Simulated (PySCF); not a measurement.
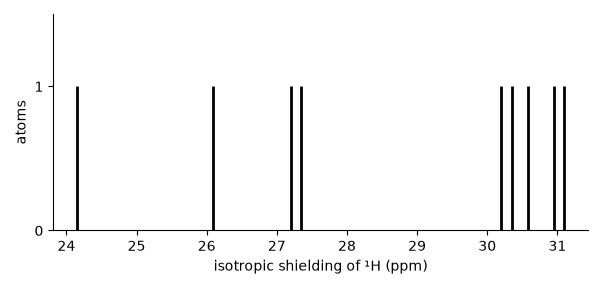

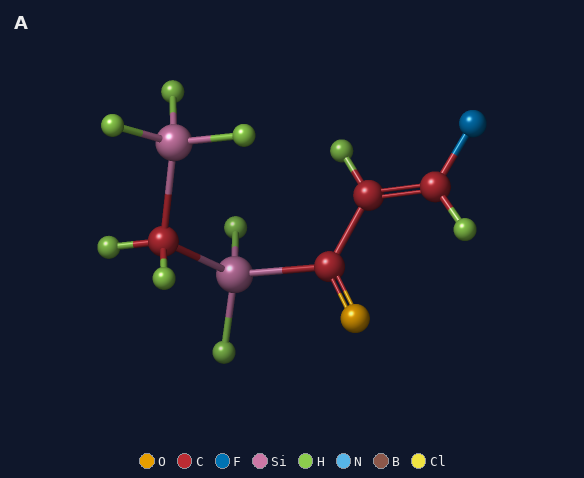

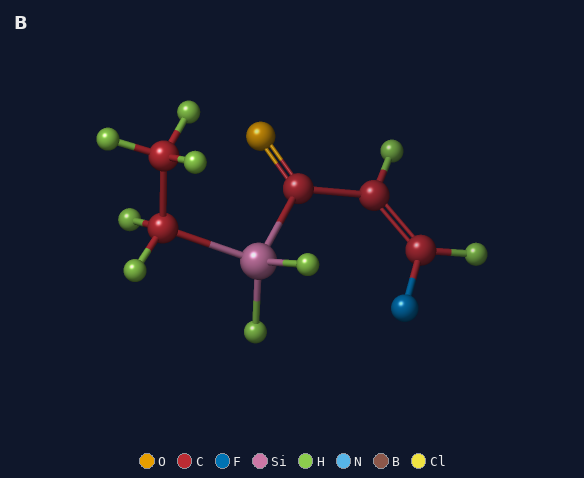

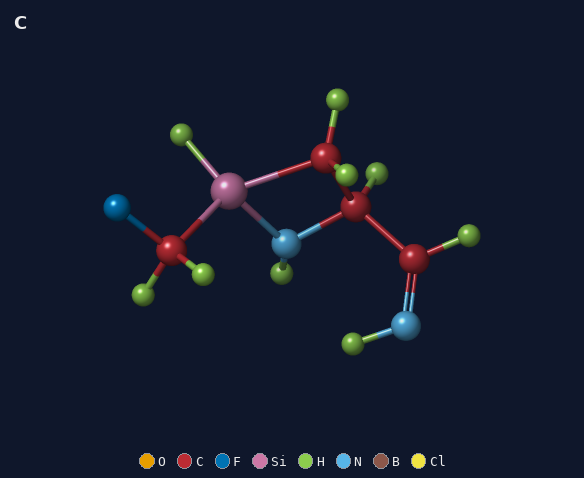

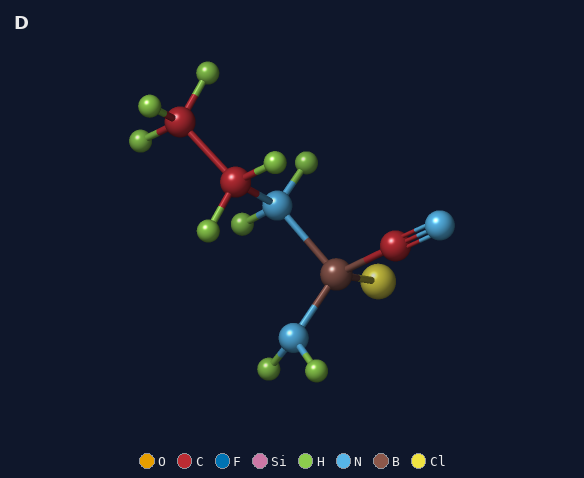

The sticks are computed shieldings of one of the molecules, for one fixed geometry (GFN2-xTB) with near-equal lines merged to their mean. Low shielding means a high chemical shift. Method: GIAO PBE0/pcSseg-1 NMR shielding, non-relativistic, gas phase (PySCF 2.14.0).

Question: Which molecule gives this pattern?

Answer: B, `CC[SiH2]C(=O)/C=C\F`. Its 9 H atoms give lines at 24.16, 26.09, 27.20, 27.35, 30.20, 30.35, 30.58, 30.96, 31.09 ppm.

The geometry is semi-empirical. Around B, Si such bond lengths and angles can be off by a tenth of an ångström or more and by several degrees, and values that hang on the shape move with them.

Timing: 4 timed runs behind this (PBE0/pcSseg-1 NMR shielding; inputs of 17 atoms) took 81 s to 1.9 min of wall time each, on one thread of Intel Xeon at 2.5 GHz. The hosts were shared, so the times are rough.
